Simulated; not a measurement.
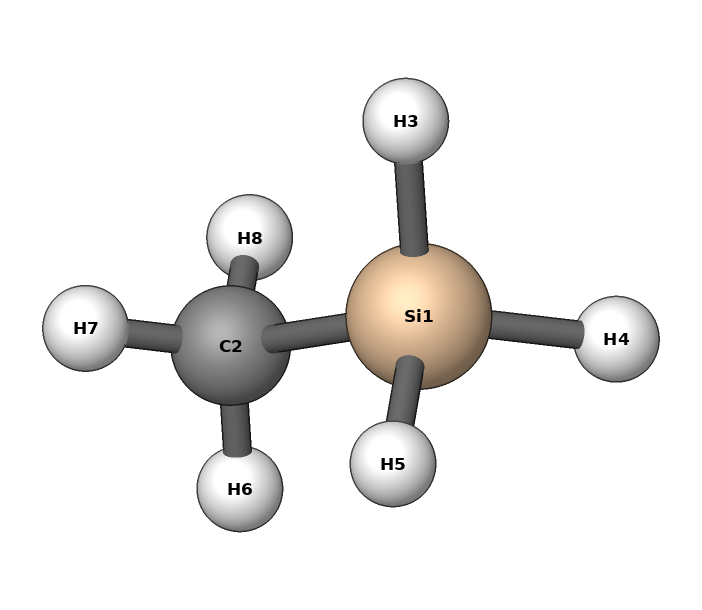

The questions are on Mulliken charges. The computed structure is the end point of a PBE0-D4/def2-TZVP optimisation. Method: RKS PBE0-D4/def2-TZVP.

Which atom carries the highest charge (most positive or least negative)?

Si1 (0.16 e).

And the lowest?

C2 (−0.50 e).

List the Mulliken charges.

| atom | value (e) |
| --- | --- |
| Si1 | 0.16 |
| C2 | −0.50 |
| H3 | −0.03 |
| H4 | −0.03 |
| H5 | −0.03 |
| H6 | 0.14 |
| H7 | 0.14 |
| H8 | 0.14 |

Mulliken values depend strongly on the basis set and can even reverse the polarity of a bond.

The PBE0-D4/def2-TZVP vibrational analysis behind this (8 atoms in its input) took 12 s of wall time on 8 threads of Arm Neoverse V2. The host was shared with other jobs. The program was a development build.
